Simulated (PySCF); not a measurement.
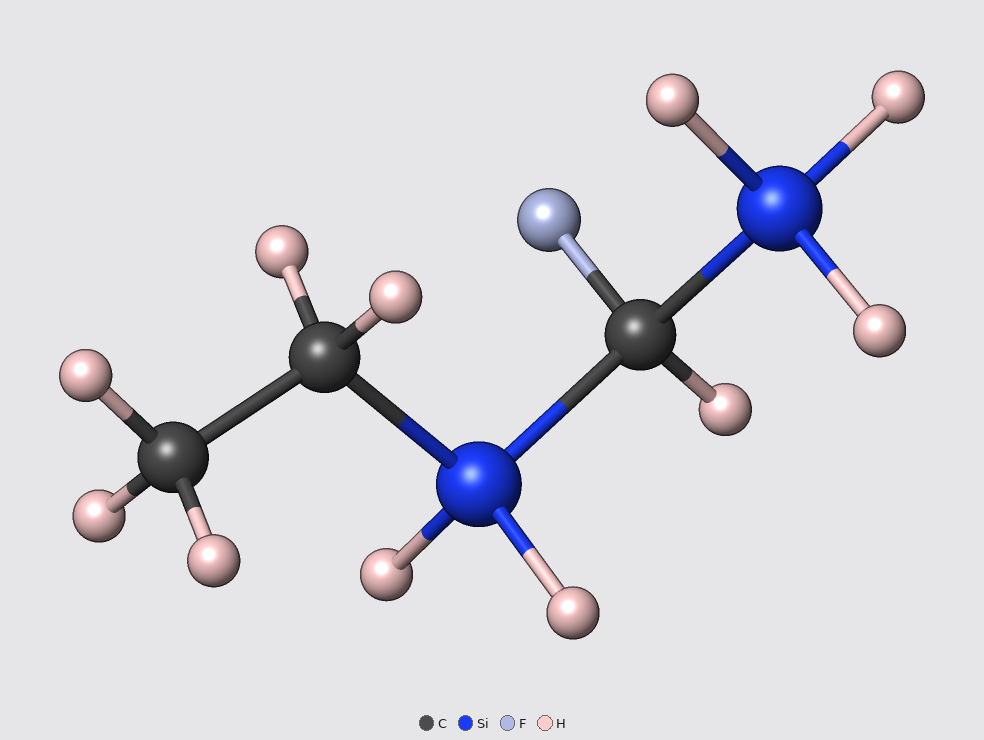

The picture comes from a calculation with PySCF.

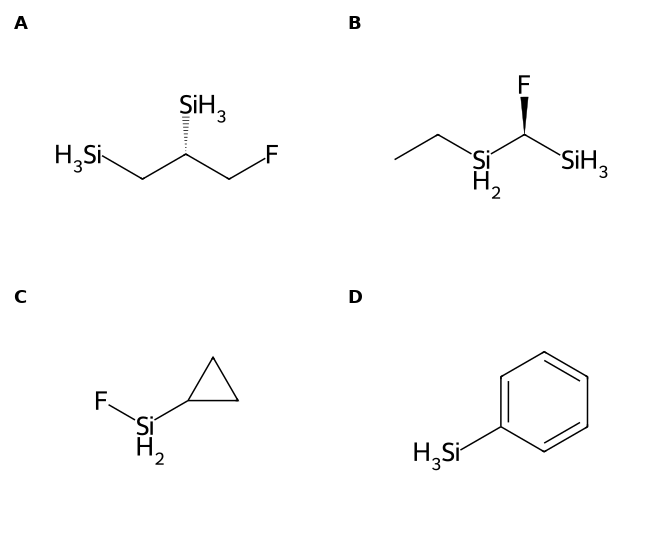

**The first picture shows one of the molecules drawn in the second. Which?**

B, `CC[SiH2][C@@H](F)[SiH3]`.

Timing: 4 timed runs behind this (inputs of 12 to 17 atoms) took 40 s to 1.8 min of wall time each, on one thread (processor not recorded).
